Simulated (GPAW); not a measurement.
# Au(110): dipole along the normal against field, fitted and tested on a withheld row

System: Au(110), 9 Au in the cell. Cell as run: a = 4.080, b = 2.885, c = 25.540 Å, angles 90.0, 90.0, 90.0°, 9 atoms. From the study “Screening of a field by a 9-layer slab of Au(110)”.

Method: GPAW, PAW setups; slab in vacuum, relaxation; induced dipole against applied field (GPAW 26.7.0). Settings shared by all rows: cutoff 400 eV. The in-plane lattice was kept as typed, which isn't the functional's own and leaves some strain; spin-orbit coupling and temperature are left out.

The table, with one value held back:

```csv
field (V/Å),dipole along the normal (e·Å)
-0.2,-0.1910
-0.1,-0.0963
-0.05,?
0,-0.0023
0.05,0.0457
0.1,0.0931
0.2,0.1877
0.3,0.2825
```

Choose a law, fit it, and give the withheld dipole along the normal (field = -0.05 V/Å).

**Law.** In a weak field the induced dipole is proportional to the field, so the points should lie on a straight line whose intercept is the permanent dipole. In symbols, p = c0 + c1 F, with dipole along the normal in e·Å.

**Fit.** Least squares on 7 rows: the means are 0.05 for F and 0.0456286 for the value; the sums about the means are Sxx = 0.175 and Sxy = 0.165745. So c1 = Sxy/Sxx = 0.947114 and c0 = 0.0456286 − c1 × 0.05 = -0.0017271.

```csv
field (V/Å),computed,fit,computed − fit
-0.2,-0.1910,-0.19115,0.00015
-0.1,-0.0963,-0.09644,0.00014
0,-0.0023,-0.00173,-0.00057
0.05,0.0457,0.04563,0.00007
0.1,0.0931,0.09298,0.00012
0.2,0.1877,0.18770,0.00000
0.3,0.2825,0.28241,0.00009
```

The slope, 0.947 e Å²/V, is the response of the cell; times 14.40 eV Å it is a polarisability volume α of 13.6 Å³. Over the cell's area of 11.77 Å², 4πα/A = 14.6 Å, which in a slab model is d (1 − 1/ε).

**Prediction.** At field = -0.05 V/Å the law predicts -0.04908 e·Å. The computed value is -0.0489 e·Å, 0.00018 above the prediction. The row lies between fitted rows, so this is an interpolation. The miss is smaller than the rms residual of the fit, 0.00024.

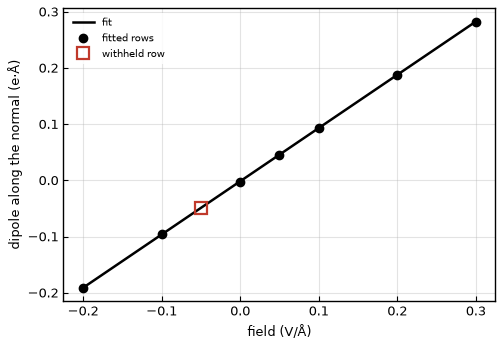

The rows, the fitted law and the withheld row.

Wall times in the study that this comes from, which may hold more runs than are used here (GPAW, whole script, PBE, Au, 9 atoms, k-mesh 8×11, cutoff 400 eV): 8 runs, 3.9 to 11 min each, on 1 thread of AMD EPYC 9B45 (Zen 5), shared host.

[Logs are printed without paths, hosts, clocks, repeated set-up lines and the standing remarks that a program may print on its own settings, such as how far it seeks lower states.]

[Hosts, paths, dates, database ids (printed as entryN), source tags and the programs' standing remarks are cut or masked in the printed files.]
